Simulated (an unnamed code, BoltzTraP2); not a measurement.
# KAgF2 (invented, alpha-NaFeO2 type): deformation potentials from strained cells

What does a small strain do to the gap and valleys of KAgF2 (invented, alpha-NaFeO2 type)? The cell was relaxed beforehand at this level; its volume lies 1.1 % over that of the starting entry.

Main program and level: unnamed code; DFT PBE, scalar-relativistic, plane waves, PAW.

## 1. The starting structure

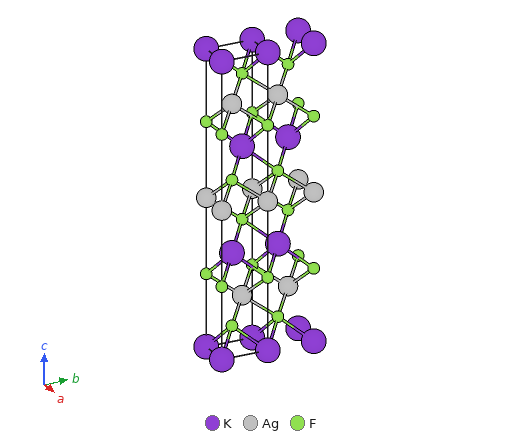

Start, viewed slightly off an axis; potassium purple, silver light grey, fluorine green. 1×2×1 cells are drawn. This picture shows the conventional cell, with its axes. Bonds to atoms that aren't drawn are left out. Some periodic images of atoms are drawn too.

## 2. Tight relaxation

The runs that follow take small differences, which need a base closer to rest than an ordinary relaxation gives.

input.yaml

```yaml
crystal:
  lattice:
    - [1.8591995496, 1.0734091964, 5.898168424]
    - [-1.8591995496, 1.0734091964, 5.898168424]
    - [0.0, -2.1468188849, 5.8981683344]
  atoms:
    - { symbol: K, position: [1.0, 0.0, 0.0] }
    - { symbol: Ag, position: [0.5, 0.5, 0.5] }
    - { symbol: F, position: [0.2445780475, 0.2445780475, 0.2445780475] }
    - { symbol: F, position: [0.7554219525, 0.7554219525, 0.7554219525] }
kpoints:
  mp_grid: { grid: [9, 9, 9] }
hamiltonian:
  xc: pbe
scf:
  occupations: { method: fixed }
output:
  forces: true
  stress: true
  eigenvalues: true
relax:
  adjacent_minimum: "off"
  f_tol: 0.001
  max_steps: 60
  cell: { stress_tol: 0.01 }
```

Launch:

```sh
> dft run input.yaml --threads 2 --pin off --max-ram 5120MiB --backend cpu --events-out ev --progress --plain --runs-dir out
```

Numbers of over 12 decimals in the logs are rounded to 6 here.

What it wrote:

```text
[...]
cell:  # Å, volume = 70.6637 Å³
    - [1.860183, 1.073977, 5.895145]
    - [-1.860183, 1.073977, 5.895145]
    - [0, -2.147954, 5.895145]
  atoms:
    - { symbol: K, position: [1.0, -5.551115123125783e-17, 1.1102230246251565e-16] }
    - { symbol: Ag, position: [0.5, 0.5, 0.5] }
    - { symbol: F, position: [0.244564, 0.244564, 0.244564] }
    - { symbol: F, position: [0.755436, 0.755436, 0.755436] }
[key lines of the parts left out:]
SCF converged after 5 iterations
Free energy (F): -10746.760055 eV
Fermi energy:    5.157527 eV
P = ⅓ Tr σ = 0.0000 GPa (0.000 kbar)
```

Run time: 18 s. Hardware: 2 threads of Arm Neoverse V2, shared host; peak memory 0.43 GiB.

Little changed from the start: no atom moved by 0.005 Å and no cell edge by 0.1 %.

Numbers from this step:

- free energy: -10746.7601 eV
- pressure: 2.65e-5 GPa
- energy per atom: -2686.6900 eV
- volume per atom: 17.67 Å³
- VBM k: 0.1111, 0.1111, -0.3333
- CBM k: 0, 0, 0
- gap on the ground-state mesh: 1.799 eV
- direct gap on the ground-state mesh: 1.877 eV

## 3. Effective masses

The curvature is taken from levels at small steps around each extremum, in 13 directions and at two step lengths.

input.yaml

```yaml
crystal:
  lattice:
    - [1.8601827251, 1.0739768331, 5.8951448324]
    - [-1.8601827251, 1.0739768331, 5.8951448324]
    - [0.0, -2.1479541582, 5.8951447428]
  atoms:
    - { symbol: K, position: [1.0, 0.0, 0.0] }
    - { symbol: Ag, position: [0.5, 0.5, 0.5] }
    - { symbol: F, position: [0.2445644565, 0.2445644565, 0.2445644565] }
    - { symbol: F, position: [0.7554355435, 0.7554355435, 0.7554355435] }
kpoints:
  mp_grid: { grid: [9, 9, 9] }
hamiltonian:
  xc: pbe
scf:
  occupations: { method: gaussian, width: 0.01 }
  n_extra_bands: 10
output:
  eigenvalues: true
  eigenstates:
    kpoints:
      - [0.0, 0.0, 0.0]
      - [0.002368458, -0.002368458, 0.0]
      - [0.00136743, 0.00136743, -0.00273486]
      - [0.007505932, 0.007505932, 0.007505931]
      - [0.002641672, -0.000707834, -0.001933838]
      - [0.000707834, -0.002641672, 0.001933838]
      - [0.006982248, 0.003632742, 0.005307495]
      - [-0.003632742, -0.006982248, -0.005307495]
      [... 151 more points cut here ...]
checkpoint:
  read: start.run
  write: ck
  compress: false
  write_wavefunctions: false
  write_every: 100000
```

What it wrote:

```text
Warning: checkpoint.read: basis.xc_grid differs: saved 2, current 1 (points along each axis for each point of the dense box; where the key is left out runs that use forces, runs that use the stress, dielectric runs by a finite field, finite-displacement phonons, runs of phonons.displacement_patterns under a GGA or a meta-GGA, phonons by method: dfpt, dielectric runs by the response, runs on support functions, runs on [...]
[...]
--- Band table (eV; the first three rows and the last of 85) ---
  k-point 0: bands = [... 17 lower, 4.1357, 4.2673, 5.0793, 5.0793, 6.9565, 11.9562, 12.4134, 14.7814, ... 6 higher]
  k-point 1: bands = [... 17 lower, 4.1906, 4.2898, 5.0720, 5.0834, 7.2815, 11.9731, 12.6099, 14.6824, ... 6 higher]
  k-point 2: bands = [... 17 lower, 4.2967, 4.3485, 4.9950, 5.0999, 8.0796, 11.9918, 13.1417, 14.6071, ... 6 higher]
  k-point 84: bands = [... 17 lower, 4.1922, 4.2723, 5.0509, 5.1281, 8.0313, 10.3470, 13.1234, 14.3356, ... 6 higher]
[key lines of the parts left out:]
SCF converged after 3 iterations
Free energy (F): -10746.760120 eV
Fermi energy:    6.057043 eV
```

The job ended after 11 s (2 threads; peak memory 0.41 GiB).

This step gave:

| Property | Result |
| --- | --- |
| gap | 1.796 eV |
| least direct gap at the extrema | 1.877 eV |

Principal masses from central differences at 0.008 and 0.03 1/Å; none where several bands meet, where no mass tensor could be fitted or where the gap at the point is too small for a parabola. Band extrema:

```
      band  point    k1    k2    k3  valleys in the zone  degeneracy  E - E_VBM (eV)  direct gap there (eV)  m1 (m_e)  m2 (m_e)  m3 (m_e)  DOS mass of one valley (m_e)  conductivity mass (m_e)  non-parabolicity (1/eV)
conduction      Γ     0     0     0                    1           1           1.796                  1.877     0.535     0.536     0.609                         0.559                    0.558                        -
   valence      L     0     0  -0.5                    3           1               0                  5.382      2.49      6.27      44.8                          8.88                     5.14                        -
   valence      T  -0.5  -0.5  -0.5                    1           2         -0.0182                  2.733         -         -         -                             -                        -                        -
```

The refined gap is 1.796 eV, within a few meV of the value on the ground-state mesh.

## 4. Strained cell: uniform, +0.5 %

Uniform scaling of the cell gives the volume potentials and the stiffness against it.

The cell differs from the one that the last finished run ended in (a 6.274 → 6.306 Å, b 6.274 → 6.306 Å, c 6.274 → 6.306 Å).

input.yaml

```yaml
crystal:
  lattice:
    - [1.8694836387, 1.0793467173, 5.9246205566]
    - [-1.8694836387, 1.0793467173, 5.9246205566]
    - [0.0, -2.1586939289, 5.9246204665]
  atoms:
    - { symbol: K, position: [1.0, 0.0, 0.0] }
    - { symbol: Ag, position: [0.5, 0.5, 0.5] }
    - { symbol: F, position: [0.2445644565, 0.2445644565, 0.2445644565] }
    - { symbol: F, position: [0.7554355435, 0.7554355435, 0.7554355435] }
kpoints:
  mp_grid: { grid: [9, 9, 9] }
hamiltonian:
  xc: pbe
scf:
  occupations: { method: gaussian, width: 0.01 }
  n_extra_bands: 7
output:
  forces: true
  stress: true
  eigenvalues: true
  eigenstates:
    kpoints: [[0.0, 0.0, 0.0], [0.0, 0.0, 0.5], [0.0, 0.5, 0.0], [0.5, 0.0, 0.0]]
  write_potential: true
  volumetric_format: npy
relax:
  adjacent_minimum: "off"
  f_tol: 0.002
  max_steps: 30
```

What it wrote:

```text
[...]
--- Relaxed structure (3 steps of the walk, 3 accepted, 0 SCFs on fresh bases) ---
  F+E_penalty+E_count = -10746.75808489 eV   max|allowed force component| = 1.092e-5 eV/Å
  atoms:
    - { symbol: K, position: [1.0, -5.551115123125783e-17, 0.0] }
    - { symbol: Ag, position: [0.500000, 0.500000, 0.500000] }
    - { symbol: F, position: [0.244472, 0.244472, 0.244472] }
    - { symbol: F, position: [0.755528, 0.755528, 0.755528] }
[key lines of the parts left out:]
SCF converged after 5 iterations
Free energy (F): -10746.758085 eV
Fermi energy:    5.868281 eV
P = ⅓ Tr σ = -0.5889 GPa (-5.889 kbar)
```

Elapsed: 15 s, on 2 threads; peak memory 0.43 GiB; 27 s of CPU time.

Hardly anything moved in the relaxation; the energy changed by under 0.2 meV an atom.

From the run's Fermi level; bands 1 to 21 are filled. Levels at the listed points:

```
 k1   k2   k3  band 19 (eV)  band 20 (eV)  band 21 (eV)  band 22 (eV)  band 23 (eV)  band 24 (eV)
  0    0    0        -1.774       -0.9754       -0.9754        0.9019         5.875         6.329
  0    0  0.5        -1.627        -1.109       -0.8994         4.438         5.433          5.88
  0  0.5    0        -1.627        -1.109       -0.8994         4.438         5.433          5.88
0.5    0    0        -1.627        -1.109       -0.8994         4.438         5.433          5.88
```

The pressure is -0.59 GPa.

## 5. Strained cell: uniform, -0.5 %

The same strain reversed: the difference of the two runs gives the linear term.

The cell differs from the one that the last finished run ended in (a 6.306 → 6.243 Å, b 6.306 → 6.243 Å, c 6.306 → 6.243 Å).

input.yaml, as its differences from that of step 4:

```diff
@@ -2,5 +2,5 @@
   lattice:
-    - [1.8694836387, 1.0793467173, 5.9246205566]
-    - [-1.8694836387, 1.0793467173, 5.9246205566]
-    - [0.0, -2.1586939289, 5.9246204665]
+    - [1.8508818115, 1.0686069489, 5.8656691083]
+    - [-1.8508818115, 1.0686069489, 5.8656691083]
+    - [0.0, -2.1372143874, 5.8656690191]
   atoms:
```

What it wrote:

```text
[...]
Crystal: 4 atoms, lattice volume = 69.609 Å³
Basis set: ecut = 420 eV, 1381 PW (Γ), FFT grids on a1−a2, a2, −a2+a3, exchange–correlation on 50×90×50 points (8 copies of the dense FFT grid, shifted against one another)
Bands: 28, of which v1, the nominal top of the filled ones, is band 21 counted from 1 (20 counted from 0)
Symmetry: 12 space group operations
[...]
--- Relaxed structure (3 steps of the walk, 3 accepted, 0 SCFs on fresh bases) ---
  F+E_penalty+E_count = -10746.75798858 eV   max|allowed force component| = 6.209e-6 eV/Å
  atoms:
    - { symbol: K, position: [1.000000, 5.551115123125783e-17, 0.0] }
    - { symbol: Ag, position: [0.500000, 0.500000, 0.500000] }
    - { symbol: F, position: [0.244651, 0.244651, 0.244651] }
    - { symbol: F, position: [0.755349, 0.755349, 0.755349] }
[key lines of the parts left out:]
SCF converged after 4 iterations
Free energy (F): -10746.757989 eV
Fermi energy:    6.250286 eV
P = ⅓ Tr σ = 0.6381 GPa (6.381 kbar)
```

Wall time 15 s (2 threads); peak memory 0.42 GiB; 26 s of CPU time.

No atom moved by 0.005 Å in the relaxation.

From the run's Fermi level; bands 1 to 21 are filled. Levels at the listed points:

```
 k1   k2   k3  band 19 (eV)  band 20 (eV)  band 21 (eV)  band 22 (eV)  band 23 (eV)  band 24 (eV)
  0    0    0        -1.806       -0.9804       -0.9804        0.8972         5.924         6.382
  0    0  0.5        -1.646        -1.107       -0.8946         4.534          5.42         5.889
  0  0.5    0        -1.646        -1.107       -0.8946         4.534          5.42         5.889
0.5    0    0        -1.646        -1.107       -0.8946         4.534          5.42         5.889
```

The pressure is 0.64 GPa.

## 6. Strained cell: along x, +0.5 %

A stretch along x gives the potentials and stresses for that axis.

input.yaml, as its differences from that of step 5:

```diff
@@ -2,5 +2,5 @@
   lattice:
-    - [1.8508818115, 1.0686069489, 5.8656691083]
-    - [-1.8508818115, 1.0686069489, 5.8656691083]
-    - [0.0, -2.1372143874, 5.8656690191]
+    - [1.8694836387, 1.0739768331, 5.8951448324]
+    - [-1.8694836387, 1.0739768331, 5.8951448324]
+    - [0.0, -2.1479541582, 5.8951447428]
   atoms:
```

What it wrote:

```text
[...]
Crystal: 4 atoms, lattice volume = 71.017 Å³
Basis set: ecut = 420 eV, 1407 PW (Γ), FFT grids on a1−a2, a2, −a2+a3, exchange–correlation on 50×90×50 points (8 copies of the dense FFT grid, shifted against one another)
Bands: 28, of which v1, the nominal top of the filled ones, is band 21 counted from 1 (20 counted from 0)
Symmetry: 4 space group operations
[...]
--- Relaxed structure (4 steps of the walk, 4 accepted, 0 SCFs on fresh bases) ---
  F+E_penalty+E_count = -10746.75978609 eV   max|allowed force component| = 1.522e-3 eV/Å
  atoms:
    - { symbol: K, position: [1.0, 0.0, 0.0] }
    - { symbol: Ag, position: [0.500000, 0.500000, 0.500000] }
    - { symbol: F, position: [0.245545, 0.245545, 0.242438] }
    - { symbol: F, position: [0.754455, 0.754455, 0.757562] }
[key lines of the parts left out:]
SCF converged after 5 iterations
Free energy (F): -10746.759786 eV
Fermi energy:    5.995941 eV
P = ⅓ Tr σ = -0.2049 GPa (-2.049 kbar)
```

Wall time 44 s (2 threads); peak memory 0.56 GiB.

The steps of the relaxation:

```
step  energy less that of the first step (eV)  largest force component (eV/Å)
   1                                   0.0000                          0.0064
   2                                   0.0000                          0.0045
   3                                   0.0000                          0.0024
   4                                  -0.0001                          0.0015
```

The run keeps the 4 symmetry operations that it works with, so distortions that break them were not tested.

The relaxed structure:

```
K Ag F
1.0
     1.86948    1.07398    5.89514
    -1.86948    1.07398    5.89514
     0.00000   -2.14795    5.89514
K Ag F
1 1 2
Direct
  0.00000 0.00000 0.00000
  0.50000 0.50000 0.50000
  0.24554 0.24554 0.24244
  0.75446 0.75446 0.75756
```

From the run's Fermi level; bands 1 to 21 are filled. Levels at the listed points:

```
 k1   k2   k3  band 19 (eV)  band 20 (eV)  band 21 (eV)  band 22 (eV)  band 23 (eV)  band 24 (eV)
  0    0    0        -1.787       -0.9916       -0.9672         0.898         5.891         6.358
  0    0  0.5        -1.639        -1.104       -0.9129          4.48         5.428         5.896
  0  0.5    0        -1.638         -1.12       -0.8956          4.45         5.427         5.871
0.5    0    0        -1.638         -1.12       -0.8956          4.45         5.427         5.871
```

First to last step the energy falls by 0.000 eV; the largest move, 0.007 Å, is that of F3 and 1 other atom alike.

## 7. Strained cell: along x, -0.5 %

The same strain reversed: the difference of the two runs gives the linear term.

input.yaml, as its differences from that of step 6:

```diff
@@ -2,4 +2,4 @@
   lattice:
-    - [1.8694836387, 1.0739768331, 5.8951448324]
-    - [-1.8694836387, 1.0739768331, 5.8951448324]
+    - [1.8508818115, 1.0739768331, 5.8951448324]
+    - [-1.8508818115, 1.0739768331, 5.8951448324]
     - [0.0, -2.1479541582, 5.8951447428]
```

What it wrote:

```text
[...]
Crystal: 4 atoms, lattice volume = 70.310 Å³
Basis set: ecut = 420 eV, 1395 PW (Γ), FFT grids on a1−a2, a2, −a2+a3, exchange–correlation on 50×90×50 points (8 copies of the dense FFT grid, shifted against one another)
Bands: 28, of which v1, the nominal top of the filled ones, is band 21 counted from 1 (20 counted from 0)
Symmetry: 4 space group operations
[...]
--- Relaxed structure (4 steps of the walk, 4 accepted, 0 SCFs on fresh bases) ---
  F+E_penalty+E_count = -10746.75975748 eV   max|allowed force component| = 1.869e-4 eV/Å
  atoms:
    - { symbol: K, position: [1.0, 5.551115123125783e-17, 0.0] }
    - { symbol: Ag, position: [0.500000, 0.500000, 0.500000] }
    - { symbol: F, position: [0.243694, 0.243694, 0.246526] }
    - { symbol: F, position: [0.756306, 0.756306, 0.753474] }
[key lines of the parts left out:]
SCF converged after 5 iterations
Free energy (F): -10746.759757 eV
Fermi energy:    6.126451 eV
P = ⅓ Tr σ = 0.2123 GPa (2.123 kbar)
```

Elapsed: 44 s, on 2 threads; peak memory 0.55 GiB; 84 s of CPU time.

Step by step:

```
step  energy less that of the first step (eV)  largest force component (eV/Å)
   1                                   0.0000                          0.0063
   2                                   0.0000                          0.0044
   3                                   0.0000                          0.0022
   4                                   0.0000                          0.0002
```

Forces are held to the 4 operations that the run works with; a distortion that breaks them can't arise in this run.

Final coordinates:

```xyz
4
Lattice="1.8509 1.0740 5.8951 -1.8509 1.0740 5.8951 0.0000 -2.1480 5.8951" Properties=species:S:1:pos:R:3 pbc="T T T"
K     1.8509    1.0740    5.8951
Ag    0.0000    0.0000    8.8427
F     0.0000   -0.0061    4.3265
F     0.0000    0.0061   13.3589
```

From the run's Fermi level; bands 1 to 21 are filled. Levels at the listed points:

```
 k1   k2   k3  band 19 (eV)  band 20 (eV)  band 21 (eV)  band 22 (eV)  band 23 (eV)  band 24 (eV)
  0    0    0        -1.801        -0.997       -0.9733        0.8928           5.9         6.349
  0    0  0.5        -1.641         -1.12       -0.8903         4.482         5.419         5.866
  0  0.5    0        -1.637        -1.105       -0.9054         4.512         5.418          5.89
0.5    0    0        -1.637        -1.105       -0.9054         4.512         5.418          5.89
```

## 8. Strained cell: along z, +0.5 %

A stretch along z gives the potentials and stresses for that axis.

The cell differs from the one that the last finished run ended in (a 6.272 → 6.302 Å, b 6.272 → 6.302 Å, c 6.274 → 6.302 Å).

input.yaml, as its differences from that of step 7:

```diff
@@ -2,5 +2,5 @@
   lattice:
-    - [1.8508818115, 1.0739768331, 5.8951448324]
-    - [-1.8508818115, 1.0739768331, 5.8951448324]
-    - [0.0, -2.1479541582, 5.8951447428]
+    - [1.8601827251, 1.0739768331, 5.9246205566]
+    - [-1.8601827251, 1.0739768331, 5.9246205566]
+    - [0.0, -2.1479541582, 5.9246204665]
   atoms:
```

What it wrote:

```text
[...]
Crystal: 4 atoms, lattice volume = 71.017 Å³
Basis set: ecut = 420 eV, 1417 PW (Γ), FFT grids on a1−a2, a2, −a2+a3, exchange–correlation on 50×90×50 points (8 copies of the dense FFT grid, shifted against one another)
Bands: 28, of which v1, the nominal top of the filled ones, is band 21 counted from 1 (20 counted from 0)
Symmetry: 12 space group operations
[...]
--- Relaxed structure (2 steps of the walk, 2 accepted, 0 SCFs on fresh bases) ---
  F+E_penalty+E_count = -10746.75972768 eV   max|allowed force component| = 1.720e-3 eV/Å
  atoms:
    - { symbol: K, position: [1.0, 1.1102230246251565e-16, -5.551115123125783e-17] }
    - { symbol: Ag, position: [0.500000, 0.500000, 0.500000] }
    - { symbol: F, position: [0.244643, 0.244643, 0.244643] }
    - { symbol: F, position: [0.755357, 0.755357, 0.755357] }
[key lines of the parts left out:]
SCF converged after 5 iterations
Free energy (F): -10746.759728 eV
Fermi energy:    5.992442 eV
P = ⅓ Tr σ = -0.1948 GPa (-1.948 kbar)
```

It took 9.7 s on 2 threads; peak memory 0.43 GiB.

From the run's Fermi level; bands 1 to 21 are filled. Levels at the listed points:

```
 k1   k2   k3  band 19 (eV)  band 20 (eV)  band 21 (eV)  band 22 (eV)  band 23 (eV)  band 24 (eV)
  0    0    0        -1.785       -0.9797       -0.9797        0.8992         5.888         6.328
  0    0  0.5        -1.624        -1.102       -0.8966         4.481         5.428         5.889
  0  0.5    0        -1.624        -1.102       -0.8966         4.481         5.428         5.889
0.5    0    0        -1.624        -1.102       -0.8966         4.481         5.428         5.889
```

(Part 1 of 2 ends here.)

[Launcher and loader lines and one remark on files are left out of these logs.]

[Logs are printed without paths, hosts, clocks, repeated set-up lines and the standing remarks that a program may print on its own settings, such as how far it seeks lower states.]

[Hosts, paths, dates, database ids (printed as entryN), source tags and the programs' standing remarks are cut or masked in the printed files.]
